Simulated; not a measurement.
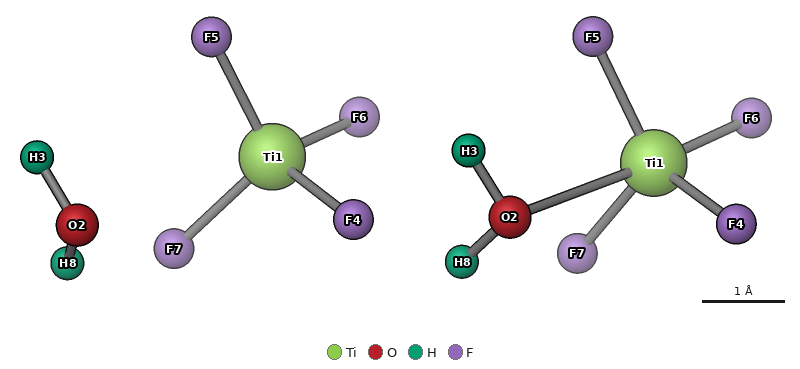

Two geometries of TiH₂OF₄, drawn at one scale. One is the start of a relaxation, the other its converged end. The picture is a ball-and-stick view, seen at a tilt.

Level of theory: RKS revPBE-D4/def2-SVP. Set-up: no spin polarisation; force threshold 0.03 eV/Å; at most 50 steps.

Which of the two is the end point?

The right one is the relaxed one. The run was meant to prepare an end point of a later path (reaction) calculation, from a guessed geometry; whether the relaxed structure still is that end point isn't judged here. After 7 geometry steps the energy has fallen by 6.78 kcal/mol. Largest force component: 0.86 eV/Å at the start, 0.0044 eV/Å at the end. O2 moves most after the best rigid fit: 0.49 Å. Largest moves by element: O 0.49 Å, H 0.40 Å, Ti 0.26 Å, F 0.25 Å. Some distances before and after: Ti1–O2 3.106 → 2.371 Å, Ti1–H3 3.323 → 2.788 Å, Ti1–H8 2.981 → 2.791 Å, Ti1–F7 1.804 → 1.777 Å. New bonds form, among them: Ti1–O2 (3.11 → 2.37 Å). Among the angles between lasting bonds that change: F5–Ti1–F6 106.1° → 100.1°, F5–Ti1–F7 112.2° → 117.7°, F4–Ti1–F6 106.6° → 101.5°. Cost: 11 s on 4 threads of Arm Neoverse V2, with other jobs on the host, peak memory 0.17 GiB.
